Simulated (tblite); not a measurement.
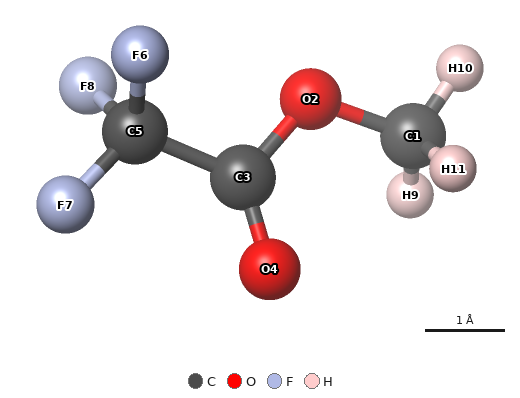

Fig. 1: The structure as given in the input (ball-and-stick view, seen at a tilt; atoms are numbered from 1 in the order of the input).

**Geometry relaxation of C3H3F3O2**

C3H3F3O2, SMILES COC(=O)C(F)(F)F, computed with GFN2-xTB geometry optimisation, gas phase (tblite 0.8.0).

### Input file
```
{"job": {"xc": "GFN2-xTB", "basis": "xTB", "kind": "relax"}, "charge": 0, "multiplicity": 1}
C     -1.884100     0.088800     0.114900
O     -0.556000     0.576500     0.003500
C      0.410400    -0.418800    -0.009400
O      0.140500    -1.606300     0.037600
C      1.798400     0.189000    -0.116000
F      1.947300     0.939500    -1.255700
F      2.789400    -0.743100    -0.157300
F      2.097400     1.021600     0.926500
H     -2.024500    -0.469000     1.048800
H     -2.566100     0.955300     0.132400
H     -2.147300    -0.530900    -0.751300
```

The first line tells a small driver script what to run in tblite; the rest is the geometry in Å.

Run as:
```bash
OMP_NUM_THREADS=1 python <driver script> task.json out
```

### What the program printed
```
step      E/eV     max force
  0    -823.67598    2.734
  1    -823.83816    2.526
  2    -823.85352    1.650
  3    -823.87752    0.336
  4    -823.88235    0.275
  5    -823.89206    0.414
  6    -823.89634    0.291
  7    -823.89853    0.100
  8    -823.89944    0.101
  9    -823.89994    0.080
 10    -823.90025    0.046
 11    -823.90052    0.056
 12    -823.90077    0.070
 13    -823.90102    0.066
 14    -823.90130    0.051
 15    -823.90167    0.064
 16    -823.90214    0.065
 17    -823.90259    0.074
 18    -823.90286    0.047
 19    -823.90299    0.024
 20    -823.90299    0.024
 21    -823.90302    0.020
 22    -823.90309    0.026
 23    -823.90310    0.029
 24    -823.90311    0.009
 25    -823.90312    0.008
 26    -823.90312    0.009
 27    -823.90313    0.006
 28    -823.90313    0.004
```

### Trajectory as extended XYZ (Å, eV, eV/Å), 12 frames, from step=0 to step=28
```
11
Properties=species:S:1:pos:R:3:forces:R:3 step=0 energy=-823.67598
C    -1.8841    0.0888    0.1149   -0.6390   0.3150  -0.0080
O    -0.5560    0.5765    0.0035    1.5910  -1.5670   0.0590
C     0.4104   -0.4188   -0.0094   -2.6480  -0.6750   0.0690
O     0.1405   -1.6063    0.0376    0.8110   2.1320  -0.0560
C     1.7984    0.1890   -0.1160    1.7690   0.7680  -0.2740
F     1.9473    0.9395   -1.2557   -0.2910  -0.6590   0.9930
F     2.7894   -0.7431   -0.1573   -0.9830   0.6790   0.0910
F     2.0974    1.0216    0.9265   -0.4020  -0.7350  -0.8310
H    -2.0245   -0.4690    1.0488    0.1460  -0.0600  -0.2370
H    -2.5661    0.9553    0.1324    0.4890  -0.1560  -0.0330
H    -2.1473   -0.5309   -0.7513    0.1560  -0.0430   0.2280
11
Properties=species:S:1:pos:R:3:forces:R:3 step=2 energy=-823.85352
C    -1.8956    0.0946    0.1147    0.1780  -0.1210   0.0010
O    -0.5257    0.5420    0.0055   -0.7180   0.4890   0.0750
C     0.3648   -0.4007   -0.0100    0.4910  -1.5750  -0.0160
O     0.1533   -1.5915    0.0378    0.3910   1.1090  -0.0260
C     1.8278    0.2038   -0.1217   -0.6360  -0.2020   0.0270
F     1.9411    0.9264   -1.2354    0.0130   0.1610  -0.1830
F     2.7689   -0.7303   -0.1551   -0.0700  -0.1390   0.0350
F     2.0889    1.0065    0.9097    0.0120   0.1160   0.1410
H    -2.0209   -0.4705    1.0422    0.0580  -0.0600  -0.1290
H    -2.5538    0.9545    0.1315    0.2150   0.2820  -0.0310
H    -2.1433   -0.5321   -0.7452    0.0670  -0.0590   0.1060
11
Properties=species:S:1:pos:R:3:forces:R:3 step=5 energy=-823.89206
C    -1.8919    0.0933    0.1147    0.0000   0.0110   0.0040
O    -0.5377    0.5432    0.0102    0.0990   0.0310  -0.0100
C     0.3721   -0.4103   -0.0129    0.0070   0.3210   0.0090
O     0.1731   -1.5822    0.0388    0.0120  -0.4140   0.0150
C     1.8051    0.2018   -0.1227    0.0730   0.0910  -0.0120
F     1.9368    0.9297   -1.2368   -0.0620   0.0430  -0.0460
F     2.7516   -0.7342   -0.1518   -0.1440  -0.0760   0.0040
F     2.0824    1.0056    0.9099   -0.0980   0.0290   0.0380
H    -2.0166   -0.4774    1.0339   -0.0210  -0.0650   0.0400
H    -2.5312    0.9717    0.1288    0.1400   0.0810  -0.0160
H    -2.1382   -0.5385   -0.7380   -0.0060  -0.0530  -0.0280
11
Properties=species:S:1:pos:R:3:forces:R:3 step=7 energy=-823.89853
C    -1.8906    0.0935    0.1149    0.0270  -0.0160   0.0070
O    -0.5370    0.5417    0.0126    0.0580  -0.0120  -0.0260
C     0.3714   -0.4080   -0.0137    0.0400  -0.0330   0.0290
O     0.1877   -1.5865    0.0398   -0.0450  -0.0720  -0.0030
C     1.7977    0.2061   -0.1244    0.0650   0.0450  -0.0010
F     1.9308    0.9331   -1.2384   -0.0250   0.0490  -0.0390
F     2.7327   -0.7393   -0.1497   -0.0280  -0.0600  -0.0210
F     2.0730    1.0058    0.9107   -0.0550   0.0710   0.0440
H    -2.0151   -0.4845    1.0305   -0.0450   0.0080   0.0540
H    -2.5100    0.9855    0.1263    0.0320   0.0000  -0.0020
H    -2.1353   -0.5446   -0.7346   -0.0230   0.0190  -0.0420
11
Properties=species:S:1:pos:R:3:forces:R:3 step=10 energy=-823.90025
C    -1.8880    0.0921    0.1154    0.0080  -0.0040   0.0000
O    -0.5330    0.5386    0.0113   -0.0060  -0.0370   0.0060
C     0.3743   -0.4119   -0.0121    0.0010  -0.0380  -0.0100
O     0.1876   -1.5905    0.0399    0.0110   0.0070   0.0050
C     1.7995    0.2093   -0.1246   -0.0320  -0.0220   0.0040
F     1.9280    0.9371   -1.2401   -0.0010   0.0000   0.0360
F     2.7276   -0.7434   -0.1511    0.0230   0.0390  -0.0070
F     2.0671    1.0110    0.9128   -0.0110   0.0020  -0.0320
H    -2.0183   -0.4841    1.0333   -0.0130   0.0310  -0.0050
H    -2.5029    0.9876    0.1258    0.0250  -0.0080   0.0010
H    -2.1364   -0.5433   -0.7367   -0.0050   0.0300   0.0030
11
Properties=species:S:1:pos:R:3:forces:R:3 step=12 energy=-823.90077
C    -1.8863    0.0913    0.1156   -0.0130   0.0140  -0.0020
O    -0.5315    0.5345    0.0112    0.0000   0.0070   0.0110
C     0.3759   -0.4156   -0.0121   -0.0240   0.0150  -0.0100
O     0.1877   -1.5931    0.0403    0.0250  -0.0650   0.0060
C     1.7983    0.2090   -0.1244   -0.0080  -0.0130  -0.0040
F     1.9268    0.9389   -1.2382   -0.0120  -0.0050   0.0070
F     2.7279   -0.7420   -0.1523    0.0380   0.0400   0.0060
F     2.0637    1.0135    0.9113   -0.0060  -0.0190  -0.0110
H    -2.0210   -0.4813    1.0345   -0.0030   0.0030  -0.0010
H    -2.4985    0.9878    0.1257    0.0090   0.0240   0.0000
H    -2.1375   -0.5402   -0.7376   -0.0070  -0.0020  -0.0030
11
Properties=species:S:1:pos:R:3:forces:R:3 step=15 energy=-823.90167
C    -1.8855    0.0921    0.1156   -0.0200   0.0170   0.0000
O    -0.5291    0.5271    0.0127    0.0080  -0.0130  -0.0020
C     0.3758   -0.4247   -0.0130    0.0270  -0.0260   0.0150
O     0.1929   -1.6035    0.0418   -0.0010   0.0120  -0.0070
C     1.7951    0.2069   -0.1250    0.0400   0.0180  -0.0090
F     1.9216    0.9414   -1.2352   -0.0340  -0.0060  -0.0540
F     2.7344   -0.7336   -0.1533    0.0340   0.0000   0.0080
F     2.0558    1.0149    0.9085   -0.0180  -0.0160   0.0510
H    -2.0263   -0.4763    1.0358   -0.0020  -0.0180  -0.0060
H    -2.4887    0.9937    0.1253   -0.0230   0.0460  -0.0040
H    -2.1405   -0.5354   -0.7392   -0.0100  -0.0150   0.0080
11
Properties=species:S:1:pos:R:3:forces:R:3 step=17 energy=-823.90259
C    -1.8868    0.0951    0.1156    0.0060   0.0040   0.0030
O    -0.5257    0.5180    0.0143    0.0050  -0.0340  -0.0120
C     0.3775   -0.4358   -0.0130    0.0530  -0.0270   0.0150
O     0.1987   -1.6154    0.0428   -0.0130   0.0720  -0.0140
C     1.7949    0.2056   -0.1264    0.0200   0.0120   0.0050
F     1.9129    0.9431   -1.2363   -0.0290  -0.0220  -0.0280
F     2.7461   -0.7230   -0.1536    0.0060  -0.0040  -0.0070
F     2.0457    1.0143    0.9094   -0.0170  -0.0060   0.0370
H    -2.0323   -0.4721    1.0366   -0.0100  -0.0050  -0.0240
H    -2.4806    1.0043    0.1247   -0.0090   0.0040  -0.0060
H    -2.1450   -0.5314   -0.7401   -0.0130   0.0060   0.0310
11
Properties=species:S:1:pos:R:3:forces:R:3 step=20 energy=-823.90299
C    -1.8871    0.0966    0.1157    0.0180  -0.0020   0.0000
O    -0.5239    0.5135    0.0143    0.0070   0.0060  -0.0080
C     0.3804   -0.4397   -0.0124    0.0070   0.0130   0.0010
O     0.2002   -1.6185    0.0426    0.0010   0.0100  -0.0070
C     1.7961    0.2057   -0.1266   -0.0080  -0.0050   0.0130
F     1.9080    0.9424   -1.2381   -0.0120  -0.0190   0.0090
F     2.7515   -0.7188   -0.1540    0.0000   0.0070  -0.0090
F     2.0412    1.0135    0.9117   -0.0010   0.0010   0.0010
H    -2.0352   -0.4709    1.0358   -0.0090   0.0000  -0.0120
H    -2.4781    1.0085    0.1241    0.0120  -0.0170  -0.0050
H    -2.1477   -0.5297   -0.7391   -0.0150   0.0060   0.0160
11
Properties=species:S:1:pos:R:3:forces:R:3 step=22 energy=-823.90309
C    -1.8858    0.0965    0.1157   -0.0010   0.0010  -0.0010
O    -0.5234    0.5142    0.0137    0.0050   0.0020  -0.0030
C     0.3809   -0.4391   -0.0123    0.0010   0.0250   0.0020
O     0.2002   -1.6175    0.0420   -0.0070  -0.0250  -0.0030
C     1.7957    0.2053   -0.1257    0.0070   0.0030   0.0020
F     1.9070    0.9410   -1.2376   -0.0110  -0.0010  -0.0060
F     2.7516   -0.7183   -0.1546    0.0050  -0.0040   0.0020
F     2.0411    1.0137    0.9119    0.0020   0.0030   0.0070
H    -2.0358   -0.4710    1.0351    0.0030  -0.0040   0.0030
H    -2.4772    1.0074    0.1237    0.0020   0.0070  -0.0010
H    -2.1489   -0.5294   -0.7380   -0.0050  -0.0060  -0.0030
11
Properties=species:S:1:pos:R:3:forces:R:3 step=25 energy=-823.90312
C    -1.8858    0.0965    0.1156   -0.0020   0.0000  -0.0010
O    -0.5232    0.5144    0.0135   -0.0010  -0.0040   0.0000
C     0.3810   -0.4390   -0.0120    0.0020   0.0070   0.0000
O     0.2000   -1.6176    0.0416   -0.0030  -0.0070  -0.0020
C     1.7961    0.2054   -0.1254   -0.0010   0.0000   0.0020
F     1.9061    0.9407   -1.2378   -0.0060  -0.0010   0.0010
F     2.7519   -0.7184   -0.1546    0.0020   0.0030   0.0020
F     2.0412    1.0138    0.9123    0.0040   0.0000  -0.0010
H    -2.0356   -0.4712    1.0351    0.0040   0.0010  -0.0010
H    -2.4769    1.0076    0.1236    0.0020   0.0030   0.0000
H    -2.1493   -0.5296   -0.7379   -0.0010  -0.0010   0.0000
11
Properties=species:S:1:pos:R:3:forces:R:3 step=28 energy=-823.90313
C    -1.8858    0.0965    0.1154    0.0010   0.0010   0.0000
O    -0.5231    0.5143    0.0132    0.0000  -0.0010   0.0000
C     0.3811   -0.4389   -0.0118   -0.0020  -0.0030  -0.0010
O     0.1996   -1.6176    0.0410    0.0010  -0.0030   0.0000
C     1.7962    0.2053   -0.1248   -0.0040  -0.0010   0.0010
F     1.9046    0.9402   -1.2377    0.0000   0.0000   0.0030
F     2.7524   -0.7180   -0.1543    0.0000   0.0030   0.0000
F     2.0418    1.0140    0.9125    0.0020   0.0010  -0.0030
H    -2.0350   -0.4713    1.0349    0.0010   0.0020   0.0000
H    -2.4764    1.0081    0.1234    0.0000  -0.0010   0.0000
H    -2.1499   -0.5299   -0.7378    0.0010   0.0020   0.0000
```

### Key numbers

```csv
quantity,value
outcome,converged
total energy,−823.9031 eV
hardware,"1 CPU thread, shared host"
peak memory,0.18 GiB
```

The GFN2-xTB geometry optimisation behind this (11 atoms in its input) took 0.14 s on one thread of Intel Xeon Platinum 8488C. The machine was shared with other jobs.
